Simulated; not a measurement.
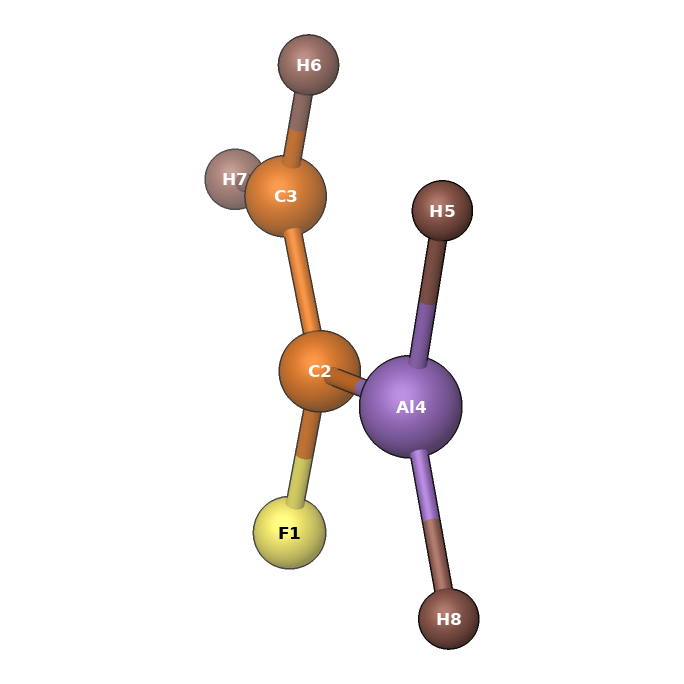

C2 lies behind Al4. The molecule seen a little off the Al4–C2 bond, Al4 in front. Depth is shown by fading: the farther an atom, the more it takes the colour of the background. The computed structure is the end point of a PBE0-D4/def2-TZVP optimisation. No frequency run is at hand to confirm it as a minimum.

What is the torsion angle H5–Al4–C2–F1? The sign is positive where the front bond must turn clockwise to cover the back bond.

Answer. 180°, antiperiplanar (anti).

Cost: the PBE0-D4/def2-TZVP run behind this (8 atoms in its input) took 25 s of wall time on 2 threads of Arm Neoverse V2. The host was shared, so the time is rough. The program was a development build.
